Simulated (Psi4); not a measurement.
**Property calculation, with input and output: C$_{2}$H$_{3}$Sn**

- system: C$_{2}$H$_{3}$Sn, multiplicity 2
- method: mPW1K/3-21G, UKS, DKH3 (Psi4 1.11)

The geometry comes from this level: PBE0-D4/def2-TZVP.

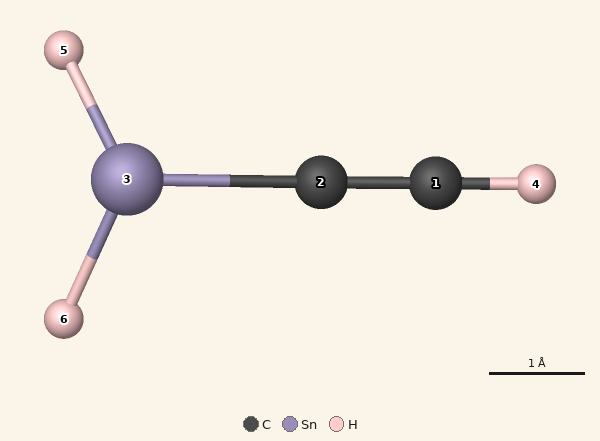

**Figure 1.** The structure as given in the input (ball-and-stick view, seen on its broad side; atoms are numbered from 1 in the order of the input). Sticks mark near contacts. Bond lengths as drawn: C–C 1.21 Å, C–H 1.07 Å, C–Sn 2.08 Å and H–Sn 1.71 Å.

Input (run.py)
```python
import psi4

psi4.set_memory('1600 MB')
psi4.set_num_threads(1)
psi4.core.set_output_file('c2h3sn.out', False)

with open('c2h3sn.xyz') as f:
    atoms = ''.join(f.readlines()[2:])
geom = psi4.geometry('0 2\n' + atoms + '')

psi4.set_options({
    'basis': '3-21G',
    'reference': 'uks',
    'scf_type': 'pk',
    'dft_pruning_scheme': 'treutler',
    'orbital_optimizer_package': 'ooo',
    'relativistic': 'dkh',
    'dkh_order': 3,
})

e, wfn = psi4.energy("mpw1k", return_wfn=True)
psi4.oeprop(wfn, "MBIS_CHARGES", "LOWDIN_CHARGES")
print(f'total energy {e:.8f} hartree = {e * 27.211386:.5f} eV')
```

File c2h3sn.xyz
```
6
C2H3Sn
C     -0.393100    -1.830000    -0.172100
C     -0.048400    -0.680100    -0.027600
Sn     0.721100     1.225200     0.300000
H     -0.716000    -2.837100    -0.307900
H      0.813900     2.019800    -1.216100
H     -0.335600     2.038000     1.377700
```

Command:
```bash
python run.py
```

What the program printed
```
Relativistic analytic gradients are not implemented yet, re-routing to finite differences.

   => Loading Basis Set <=

    Name: 3-21G
    Role: ORBITAL
    Keyword: BASIS

         ---------------------------------------------------------
                                   SCF
                              UKS Reference
                        1 Threads,   1525 MiB Core
         ---------------------------------------------------------

  ==> Geometry <==

    Molecular point group: c1
    Full point group: C1

    Geometry (in Angstrom), charge = 0, multiplicity = 2:

       Center              X                  Y                   Z               Mass
    ------------   -----------------  -----------------  -----------------  -----------------
         C           -0.943881316024    -2.633217191733    -0.399608332318    12.000000000000
         C           -0.599181316024    -1.483317191733    -0.255108332318    12.000000000000
         SN           0.170318683976     0.421982808267     0.072491667682   119.902201630000
         H           -1.266781316024    -3.640317191733    -0.535408332318     1.007825032230
         H            0.263118683976     1.216582808267    -1.443608332318     1.007825032230
         H           -0.886381316024     1.234782808267     1.150191667682     1.007825032230

  Running in c1 symmetry.

  Rotational constants: A =      3.15800  B =      0.09841  C =      0.09685 [cm^-1]
  Rotational constants: A =  94674.41875  B =   2950.37138  C =   2903.34662 [MHz]
  Nuclear repulsion =  185.664933599215829

  Charge       = 0
  Multiplicity = 2
  Electrons    = 65
  Nalpha       = 33
  Nbeta        = 32

  ==> Algorithm <==

  SCF Algorithm Type is PK.
  DIIS enabled.
  MOM disabled.
  Fractional occupation disabled.
  Guess Type is SAD.
  Energy threshold   = 1.00e-06
  Density threshold  = 1.00e-06
  Integral threshold = 1.00e-12

  ==> Primary Basis <==

  Basis Set: 3-21G
    Blend: 3-21G
    Number of shells: 29
    Number of basis functions: 57
    Number of Cartesian functions: 57
    Spherical Harmonics?: false
    Max angular momentum: 2

  ==> DFT Potential <==

   => LibXC <=

    Version 7.1.2

   => Composite Functional: MPW1K <=

    mPW1K Hyb-GGA Exchange-Correlation Functional

    Deriv               =              1
    GGA                 =           TRUE
    Meta                =          FALSE

    Exchange Hybrid     =           TRUE
    MP2 Hybrid          =          FALSE

   => Exchange Functionals <=

    0.5720   mPW91 of Adamo & Barone

   => Exact (HF) Exchange <=

    0.4280               HF

   => Correlation Functionals <=

   => LibXC Density Thresholds  <==

    XC_HYB_GGA_XC_MPW1K:  1.00E-15

   => Molecular Quadrature <=

    Radial Scheme          =       TREUTLER
    Pruning Scheme         =       TREUTLER
    Pruning Type           =         REGION
    Nuclear Scheme         =       TREUTLER

    Blocking Scheme        =         OCTREE
    BS radius alpha        =              1
    Pruning alpha          =              1
    Radial Points          =             75
    Spherical Points       =            302
    Total Points           =          81940
    Total Blocks           =            716
    Max Points             =            254
    Max Functions          =             54
    Weights Tolerance      =       1.00E-15

   => Loading Basis Set <=

    Name: (3-21G AUX)
    Role: DECON
    Keyword: BASIS_RELATIVISTIC

  ==> Integral Setup <==

  Using in-core PK algorithm.
   Calculation information:
      Number of atoms:                   6
      Number of AO shells:              29
      Number of primitives:             60
      Number of atomic orbitals:        57
      Number of basis functions:        57

      Integral cutoff                 1.00e-12
      Number of threads:                 1

  Performing in-core PK
  Using 2734062 doubles for integral storage.
  We computed 77478 shell quartets total.
  Whereas there are 94830 unique shell quartets.

  ==> DiskJK: Disk-Based J/K Matrices <==

    J tasked:                  Yes
    K tasked:                  Yes
    wK tasked:                  No
    Memory [MiB]:             1057
    Schwarz Cutoff:          1E-12

  Cached 100.0% of DFT collocation blocks in 0.085 [GiB].

    Computing 3-order Douglas-Kroll-Hess integrals.
    Adding Douglas-Kroll-Hess corrections to the potential integrals.
  Minimum eigenvalue in the overlap matrix is 1.2677619479E-03.
  Reciprocal condition number of the overlap matrix is 2.9799302452E-04.
    Using symmetric orthogonalization.

  ==> Pre-Iterations <==

  SCF Guess: Superposition of Atomic Densities via on-the-fly atomic UHF (no occupation information).

   -------------------------
    Irrep   Nso     Nmo
   -------------------------
     A         57      57
   -------------------------
    Total      57      57
   -------------------------

  ==> Iterations <==

                        Total Energy        Delta E     RMS |[F,P]|

   @UKS iter SAD: -6174.02233044662898   -6.17402e+03   0.00000e+00
   @UKS iter   1: -6178.20804125165432   -6.17821e+03   1.23233e-02 ADIIS+DIIS
   @UKS iter   2: -6178.45194275115318   -2.43901e-01   4.50499e-03 EDIIS+DIIS
   @UKS iter   3: -6178.49159237353433   -3.96496e-02   1.75264e-03 EDIIS+DIIS
   @UKS iter   4: -6178.49594938326845   -4.35701e-03   7.48874e-04 EDIIS+DIIS
   @UKS iter   5: -6178.49685047400635   -9.01091e-04   1.42392e-04 EDIIS+DIIS
   @UKS iter   6: -6178.49689335728362   -4.28833e-05   2.75196e-05 DIIS
   @UKS iter   7: -6178.49689762037906   -4.26310e-06   1.40809e-05 DIIS
   @UKS iter   8: -6178.49690009553251   -2.47515e-06   9.86704e-06 DIIS
   @UKS iter   9: -6178.49690178082074   -1.68529e-06   5.23331e-06 DIIS
   @UKS iter  10: -6178.49690241143344   -6.30613e-07   2.35310e-06 DIIS
   @UKS iter  11: -6178.49690248774368   -7.63102e-08   7.61727e-07 Converged
  Energy and wave function converged.

  ==> Post-Iterations <==

   Electrons on quadrature grid:
      Nalpha   =   32.9999920545 ; deviation = -7.946e-06
      Nbeta    =   31.9999932860 ; deviation = -6.714e-06
      Ntotal   =   64.9999853404 ; deviation = -1.466e-05

   @Spin Contamination Metric:   3.719265494E-03
   @S^2 Expected:                7.500000000E-01
   @S^2 Observed:                7.537192655E-01
   @S   Expected:                5.000000000E-01
   @S   Observed:                5.000000000E-01

    Orbital Energies [Eh]
    ---------------------

    Alpha Occupied:

       1A   -1049.712653     2A   -160.920601     3A   -146.230936
       4A   -146.230407     5A   -146.229820     6A    -31.768585
       7A    -26.459951     8A    -26.457994     9A    -26.457284
      10A    -18.283268    11A    -18.281755    12A    -18.281004
      13A    -18.280273    14A    -18.280097    15A    -10.436500
      16A    -10.432453    17A     -5.298137    18A     -3.604297
      19A     -3.601229    20A     -3.600695    21A     -1.187241
      22A     -1.186616    23A     -1.184643    24A     -1.182304
      25A     -1.181319    26A     -0.841130    27A     -0.618643
      28A     -0.572233    29A     -0.417176    30A     -0.389891
      31A     -0.343560    32A     -0.327905    33A     -0.249784

    Alpha Virtual:

      34A      0.043394    35A      0.044187    36A      0.071982
      37A      0.122471    38A      0.145820    39A      0.191527
      40A      0.192843    41A      0.251534    42A      0.258947
      43A      0.295944    44A      0.607967    45A      0.797094
      46A      0.804040    47A      0.918327    48A      0.932836
      49A      1.000955    50A      1.113556    51A      1.128071
      52A      1.130827    53A      1.279901    54A      1.381826
      55A      2.019552    56A      2.644787    57A    172.361682

    Beta Occupied:

       1A   -1049.711890     2A   -160.919992     3A   -146.230162
       4A   -146.229459     5A   -146.229453     6A    -31.767440
       7A    -26.457572     8A    -26.457370     9A    -26.456720
      10A    -18.282555    11A    -18.280645    12A    -18.280107
      13A    -18.279762    14A    -18.279671    15A    -10.434507
      16A    -10.433010    17A     -5.294712    18A     -3.599789
      19A     -3.599175    20A     -3.598247    21A     -1.184173
      22A     -1.183135    23A     -1.178945    24A     -1.178414
      25A     -1.177716    26A     -0.837943    27A     -0.610717
      28A     -0.554893    29A     -0.408105    30A     -0.377367
      31A     -0.332500    32A     -0.325071

    Beta Virtual:

      33A     -0.092554    34A      0.055361    35A      0.061494
      36A      0.082214    37A      0.132480    38A      0.157647
      39A      0.194801    40A      0.202089    41A      0.261455
      42A      0.287078    43A      0.306591    44A      0.610413
      45A      0.803534    46A      0.806113    47A      0.921149
      48A      0.933554    49A      1.004604    50A      1.116579
      51A      1.137108    52A      1.140739    53A      1.282671
      54A      1.383970    55A      2.021421    56A      2.655469
      57A    172.362786

    Final Occupation by Irrep:
              A
    DOCC [    32 ]
    SOCC [     1 ]
    NA   [    33 ]
    NB   [    32 ]

  @UKS Final Energy: -6178.49690248774459

   => Energetics <=

    Nuclear Repulsion Energy =            185.6649335992158285
    One-Electron Energy =               -8860.8962509185694216
    Two-Electron Energy =                2598.0706213848052357
    DFT Exchange-Correlation Energy =    -101.3362065531959360
    Empirical Dispersion Energy =           0.0000000000000000
    VV10 Nonlocal Energy =                  0.0000000000000000
    Total Energy =                      -6178.4969024877445918

  UHF NO Occupations:
  HONO-2 :   31  A 1.9998441
  HONO-1 :   32  A 1.9985152
  HONO-0 :   33  A 1.0000000
  LUNO+0 :   34  A 0.0014848
  LUNO+1 :   35  A 0.0001559
  LUNO+2 :   36  A 0.0000813
  LUNO+3 :   37  A 0.0000794

Computation Completed

Properties will be evaluated at   0.000000,   0.000000,   0.000000 [a0]

Properties computed using the SCF density matrix

 Multipole Moments:

 ------------------------------------------------------------------------------------
     Multipole            Electronic (a.u.)      Nuclear  (a.u.)        Total (a.u.)
 ------------------------------------------------------------------------------------

 L = 1.  Multiply by 2.5417464519 to convert [e a0] to [Debye]
 Dipole X            :          5.1798739           -4.9746767            0.2051972
 Dipole Y            :          9.0776844           -9.0499314            0.0277530
 Dipole Z            :          2.2310013           -2.1401935            0.0908078
 Magnitude           :                                                    0.2261022

 ------------------------------------------------------------------------------------

	total time  =          3 seconds =       0.05 minutes

Properties will be evaluated at   0.000000,   0.000000,   0.000000 [a0]
OEProp: No title given, name of density matrix used for the following properties is 'SCF alpha density'
  Lowdin Charges: (a.u.)
   Center  Symbol    Alpha    Beta     Spin     Total
       1     C     3.14048  3.01988  0.12061 -0.16036
       2     C     3.11609  3.17529 -0.05920 -0.29138
       3    SN    25.20235 24.33335  0.86899  0.46430
       4     H     0.42326  0.42781 -0.00455  0.14894
       5     H     0.55869  0.52163  0.03707 -0.08032
       6     H     0.55912  0.52205  0.03708 -0.08117

  Total alpha = 33.00000, Total beta = 32.00000, Total charge =  0.00000
  ==> Computing MBIS Charges <==

  Electron Count from Grid (Expected Number): 65.00000 (65.00000)
  Difference: -0.00000

  MBIS Charges: (a.u.)
   Center  Symbol  Z      Pop.       Charge
      1       C    6    6.156351   -0.156351
      2       C    6    6.457139   -0.457139
      3      SN   50   49.271088    0.728912
      4       H    1    0.760664    0.239336
      5       H    1    1.177375   -0.177375
      6       H    1    1.177379   -0.177379

  MBIS Dipoles: [e a0]
   Center  Symbol  Z        X           Y           Z
      1       C    6   -0.023754   -0.062543   -0.010085
      2       C    6   -0.005320    0.022600   -0.002537
      3      SN   50   -0.366075   -0.112452   -0.161453
      4       H    1   -0.017087   -0.051871   -0.007195
      5       H    1   -0.000817    0.029362   -0.065367
      6       H    1   -0.048825    0.030124    0.042957

  MBIS Quadrupoles: [e a0^2]
   Center  Symbol  Z      XX        XY        XZ        YY        YZ        ZZ
      1       C    6   -4.4486   -0.0865   -0.0105   -4.6910   -0.0364   -4.4278
      2       C    6   -5.2113   -0.1370   -0.0460   -5.5418   -0.0576   -5.1253
      3      SN   50   -16.9612   -0.0243   -0.2265   -16.3735   -0.0113   -16.5500
      4       H    1   -0.3900    0.0052    0.0007   -0.3748    0.0022   -0.3914
      5       H    1   -1.0457    0.0109   -0.0185   -0.9953   -0.0166   -0.9865
      6       H    1   -1.0317   -0.0052   -0.0311   -0.9948    0.0194   -1.0010

  MBIS Octupoles: [e a0^3]
   Center  Symbol  Z      XXX       XXY       XXZ       XYY       XYZ       XZZ       YYY       YYZ       YZZ       ZZZ
      1       C    6   -0.1976   -0.1769   -0.0327   -0.0200   -0.0001   -0.0637   -0.4076   -0.0085   -0.1774   -0.0780
      2       C    6   -0.3031   -0.0547   -0.0970   -0.0360   -0.0167   -0.0764   -0.0529   -0.0158   -0.0246   -0.0706
      3      SN   50   -3.7752   -0.2156   -1.0020   -0.1936    0.2984   -1.0560    0.6139   -0.1028   -0.7671   -1.1197
      4       H    1   -0.0277   -0.0271   -0.0037   -0.0057    0.0006   -0.0093   -0.0738   -0.0024   -0.0282   -0.0119
      5       H    1   -0.0245    0.0371   -0.0992   -0.0018    0.0059   -0.0110    0.0984   -0.0656    0.0024   -0.1893
      6       H    1   -0.1957    0.0247    0.0213   -0.0491    0.0180   -0.0419    0.1007    0.0418    0.0165    0.1455

  MBIS Radial Moments:
   Center  Symbol  Z      [a0^2]      [a0^3]      [a0^4]
      1       C    6   13.567332   31.953198   88.350663
      2       C    6   15.878362   39.723281   117.939395
      3      SN   50   49.884670   120.343755   395.757592
      4       H    1    1.156188    1.993803    4.078848
      5       H    1    3.027420    6.794925   18.025290
      6       H    1    3.027495    6.795157   18.026074

  MBIS Valence Widths: [a0]
   Center  Symbol  Z     Width
      1       C    6    0.507057
      2       C    6    0.531054
      3      SN   50    0.690008
      4       H    1    0.361200
      5       H    1    0.468514
      6       H    1    0.468519

  MBIS Valence Charges: (a.u.)
   Center  Symbol  Z     Charge
      1       C    6   -4.513971
      2       C    6   -4.799454
      3      SN   50   -4.859500
      4       H    1   -0.760664
      5       H    1   -1.177375
      6       H    1   -1.177379
```

Standard output
```
total energy -6178.49690249 hartree = -168125.46411 eV
```

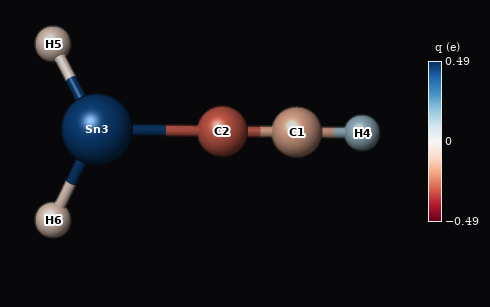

**Figure 2.** Löwdin charges, as the colour of each atom (ball-and-stick view, seen on its broad side; atoms are numbered from 1 in the order of the input). By element: C −0.29 to −0.16, Sn +0.46 and H −0.08 to +0.15 e.

Key numbers

- outcome: converged
- total energy: −6178.496902 hartree
- basis functions: 57
- ⟨S²⟩: 0.754
- dipole moment: 0.57 D
- hardware: 1 thread of AMD EPYC (Zen 3), 24 GiB of memory available, shared host
- wall time: 27 s
- peak memory: 0.28 GiB

Remarks

Settings chosen away from the usual ones: dft_pruning_scheme set to treutler; orbital_optimizer_package set to ooo.
